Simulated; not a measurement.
## Zr: single-point calculation

Zr (P6₃/mmc, 2 atoms in the cell), computed with DFT, PBE, all-electron PAW with datasets made for the crystal, scalar-relativistic, no spin polarisation.

It belongs to a series of runs on one base structure; here: volume scaled by 0.84, crystal datasets. Figures and captions count atoms from 1; the log counts them from 0 in places.

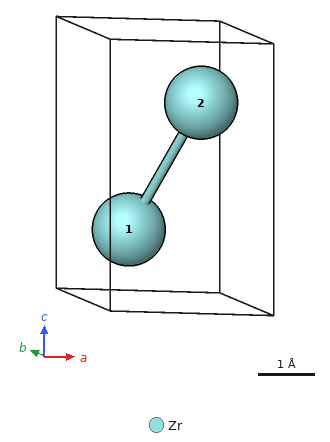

Figure 1. The structure (ball-and-stick view of the cell of the calculation, seen slightly off an axis; atoms are numbered from 1 in the order of the input). Near neighbours in the crystal (not all of them lie inside the picture): Zr has 12 Zr at 3.02 to 3.04 Å.

## Input
```yaml
crystal:
  lattice:
    - [3.0181727909, 0.0, 0.0]
    - [-1.5090863955, 2.6138143099, 0.0]
    - [0.0, 0.0, 4.9800217741]
  atoms:
    - { symbol: Zr, position: [0.3333333333, 0.6666666667, 0.25] }
    - { symbol: Zr, position: [0.6666666667, 0.3333333333, 0.75] }
kpoints:
  mp_grid: { grid: [15, 15, 8] }
scf:
  occupations: { method: fermi_dirac, width: 0.05 }
hamiltonian:
  xc: pbe
  pseudopotentials: { kind: all_electron, datasets: crystal }
output:
  forces: true
  stress: true
  eigenvalues: true
```

Launch command:
```bash
dft run input.yaml --threads 1 --pin off --max-ram 2048MiB --backend cpu --events-out ev --progress --plain --runs-dir out
```

## Output
```
hamiltonian.pseudopotentials.datasets: crystal makes datasets for this crystal and solves the spheres of its atoms anew in each pass: cutoff 240.0 eV, the density's 960.0 eV; recipe a51a9670d77e.33, for an error of 0.50 meV an atom under PBE, 1.0 meV for the cell; an energy difference from a run of another recipe may be off by several times the error for the cell, under r2SCAN by more, where some 0.1 meV an atom stays at smaller errors; Zr in spheres of 1.376 Å, 12 of its electrons in bands
band count auto-derived: 21 (N_el = 24.0; filled up to band 12; 16 by the electrons, moments and atoms)
Engine: dft, aarch64-unknown-linux-gnu
Pseudopotentials: kind: all_electron
Pseudopotential: Zr, paw, valence charge 12, recommended cutoff 240 eV (normal), crystal/all_electron/pbe/scalar/gaussian/Zr, Koelling and Harmon's equation, gaussian nucleus
Functional definition: PBE
  parameter kappa = 0.804
  parameter beta = 0.06672455060314922
  exchange = pbe_x(kappa = kappa, mu = beta*pi^2/3)
  correlation = pbe_c(beta = beta)
Crystal: 2 atoms, lattice volume = 39.287 Å³
Basis set: ecut = 240 eV, 325 PW (Γ), exchange–correlation on 32×32×54 points (8 copies of the dense FFT grid, shifted against one another)
Bands: 21, of which v1, the nominal top of the filled ones, is band 12 counted from 1 (11 counted from 0)
Symmetry: 24 space group operations
Space group: P63/mmc (ITA 194), of the structure as read, at distance tolerance 3.4e-5 Å
k-points: 135 of 1800
Non-local potential: Zr, projectors of the file, l = 0: 2, l = 1: 2, l = 2: 2
PAW form: soft (Blöchl's): semilocal exchange-correlation on the pseudo side does not see the compensation charge
PAW one-centre angular grid: Zr, 590 points (default); XC on its mesh's 1891 points in the sphere
Initial density: superposition of atomic densities (neutral atoms: chi_scale 0, normalization atom)
Initial wavefunctions: pseudopotential atomic-orbital guess
Functional: x = pbe(κ = 0.804, μ = 0.2195149727645171), c = pbe(β = 0.06672455060314922)
iter 1 solved again at ethr=1.83e-3 eV; its pass at ethr=1.00e-1 eV (dr2=4.39e-1 eV) is discarded
SCF iter   1: F=—  HF=-195853.932078 eV  |F-HF|=—  |Δ(HF+E_count)|=         —  Δρ=3.14e-2  dr2=4.45e-1  ethr=1.83e-3  ⟨swp⟩=3.0  Hψ=15197  notcnv=0
preconditioner: auto → none  [metal: Δε(μ)=0.005 eV  Ē_g=6.793 eV  σ=0.050 eV  W_gap=0.03  n_scr=8 (ndim 8)  ℏωp=16.8 eV  f_vac=0.000  D(μ)=1.80/eV (n_scr^D=22)  sad-step TF]
SCF iter   2: F=—  HF=-195853.816573 eV  |F-HF|=—  |Δ(HF+E_count)|=   1.16e-1  Δρ=1.85e-2  dr2=1.54e-1  ethr=1.83e-3  ⟨swp⟩=2.0  Hψ=5671  notcnv=0
iter 3 solved again at ethr=1.87e-5 eV; its pass at ethr=6.41e-4 eV (dr2=4.49e-3 eV) is discarded
SCF iter   3: F=—  HF=-195853.789283 eV  |F-HF|=—  |Δ(HF+E_count)|=   2.73e-2  Δρ=3.76e-3  dr2=4.56e-3  ethr=1.87e-5  ⟨swp⟩=2.0  Hψ=14429  notcnv=0  defer=1
SCF iter   4: F=—  HF=-195853.790817 eV  |F-HF|=—  |Δ(HF+E_count)|=   1.53e-3  Δρ=5.32e-4  dr2=1.28e-4  ethr=1.87e-5  ⟨swp⟩=3.0  Hψ=5298  notcnv=0
SCF iter   5: F=—  HF=-195853.791828 eV  |F-HF|=—  |Δ(HF+E_count)|=   1.01e-3  Δρ=2.50e-4  dr2=1.56e-5  ethr=5.32e-7  ⟨swp⟩=3.0  Hψ=8061  notcnv=0
SCF iter   6: F=—  HF=-195853.791833 eV  |F-HF|=—  |Δ(HF+E_count)|=   4.41e-6  Δρ=3.88e-5  dr2=1.84e-7  ethr=6.49e-8  ⟨swp⟩=3.0  Hψ=5132  notcnv=0
SCF iter   7: F=-195853.791833 eV  HF=-195853.791833 eV  |F-HF|=4.37e-9  |Δ(HF+E_count)|=   2.66e-7  Δρ=6.79e-6  dr2=1.33e-8  ethr=7.66e-10  ⟨swp⟩=3.0  Hψ=5874  notcnv=0
SCF 1 converged in 7 iterations: F = -195853.791831 eV  dr2 = 1.33e-8
  Residual-converged pass: ⟨swp⟩=3.5  Hψ=5115  notcnv=0  max |occ|·‖R‖ = 5.3e-6 eV (tolerance 5.3e-6 eV)  dr2=1.32e-8  dr2_onsite=5.01e-9  max |Δocc| = 1.2e-9
  greatest PAW one-centre occupation: 0.996 electrons in one spin orbital (limit 2), on the Zr atom at site 1 (counted from 0), in its partial waves of l = 0
```

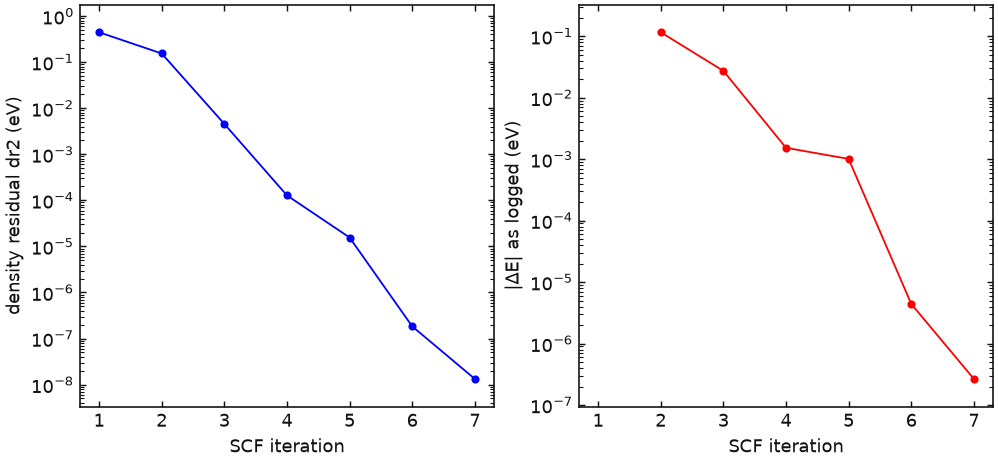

Figure 2. Convergence of the self-consistent field: density residual dr2 and size of the energy change against the SCF iteration. The residual falls at every step.

```
SCF converged after 7 iterations
Free energy (F): -195853.791831 eV
Harris-Foulkes:  -195853.791831 eV  (|F-HF|=4.37e-9)
Internal energy: -195853.776723 eV  (E = F + TS)
E sigma→0 (E₀):  -195853.784277 eV
Entropy (-TS):   -0.015108 eV (-7.554 meV/atom)
Past the cutoff: the bands carry plane waves up to 1.75 times it, of which those up to 1.5 times it add -0.000325 eV an atom, each by itself; the spheres take 0.000192 eV an atom off the energy for waves past 1.75 times it
By the cutoff:   a pressure is off by up to 0.006 GPa (1.2 times the spheres' own share and the shells' term, over an atom's volume, and 0.004 GPa: a bound that held against runs at twice the plane waves)
Past the cutoffs: a stress includes 0.0008 GPa for waves and charges beyond them, in addition to the slope of what the spheres take
In the spheres:  the bands' charges fall short by 1.1e-6 e at most (sound up to 1e-3)
Fermi energy:    19.061633 eV
--- Per-component energies (eV) ---
  E_band       = -68.466091
  E_kinetic    = 373.164820
  E_local      = -741.349698  (includes V_loc(G=0)·N_el)
  E_nonlocal   = 127.988643
  E_hartree    = 407.287349
  E_xc         = -169.178994
  E_vxc        = -220.495735  (∫ρ·V_xc dr)
  E_paw        = -196912.081113  (= ΣΔE_a)
  E_vpaw       = -3702.257256  (= ΣTr[D̂ρ^β])
  E_ewald      = -2219.518446
  E_smearing   = -0.015108  (= −TS)
  E_closure    = 3279.910716  (closes the sum)
  Σ components = -195853.791831   (vs F -195853.791831, Δ=0.00e0)
  The terms above E_closure are by the made datasets' own strengths, without shells solved beside the bands.
--- Forces (eV/Å), atoms counted from 1 ---
  atom   1  Zr     0.00000000    -0.00000000     0.00000000
  atom   2  Zr    -0.00000000     0.00000000     0.00000000
  max |Σ_I F_I| component: 5.55e-17 eV/Å
--- Stress (GPa, compression-positive) ---
       21.053782       0.000000       0.000000
       -0.000000      21.053782       0.000000
        0.000000       0.000000      21.044799
  P = ⅓ Tr σ = 21.0508 GPa (210.508 kbar)
--- Band table (eV; the first three rows and the last of 135) ---
  k-point 0: bands = ["-29.4766", "-29.2059", "-8.3091", "-6.8564", "-6.8564", "-6.7146", "-6.6633", "-6.6633", "13.2093", "15.5809", "19.7688", "19.9964", "19.9964", "20.7255", "20.7714", "20.7714", "21.8229", "21.8229", "24.4058"]
  k-point 1: bands = ["-29.4665", "-29.2165", "-8.2534", "-6.8491", "-6.8491", "-6.7815", "-6.6708", "-6.6708", "13.3616", "15.5986", "19.6626", "19.9414", "19.9414", "20.4354", "20.6719", "20.6719", "22.0263", "22.0263", "24.4431"]
  k-point 2: bands = ["-29.4379", "-29.2466", "-8.0931", "-6.9685", "-6.8284", "-6.8284", "-6.6920", "-6.6920", "13.7908", "15.6080", "19.3902", "19.7752", "19.8582", "19.8582", "20.4326", "20.4326", "22.5347", "22.5347", "24.4555"]
  k-point 134: bands = ["-29.1232", "-29.1232", "-7.9637", "-7.9637", "-7.6606", "-7.6606", "-6.9812", "-6.9812", "17.2872", "17.2872", "17.6039", "17.6039", "19.2659", "19.2659", "21.2837", "21.2837", "24.4643", "24.4643", "28.9187"]
```

## Summary

- outcome: converged
- space group (tolerance 0.01 Å): P6₃/mmc (194)
- electrons in bands (core shells apart): 24
- free energy: −195853.7918 eV
- Fermi energy: 19.062 eV
- pressure: 21.05 GPa
- largest force (length of the vector): under 0.001 eV/Å
- hardware: 1 thread of Arm Neoverse V2, 24 GiB of memory available, shared host
- wall time: 10 s
- peak memory: 0.46 GiB

The cell is under a pressure of 21 GPa at this level, so it is not at its equilibrium volume.
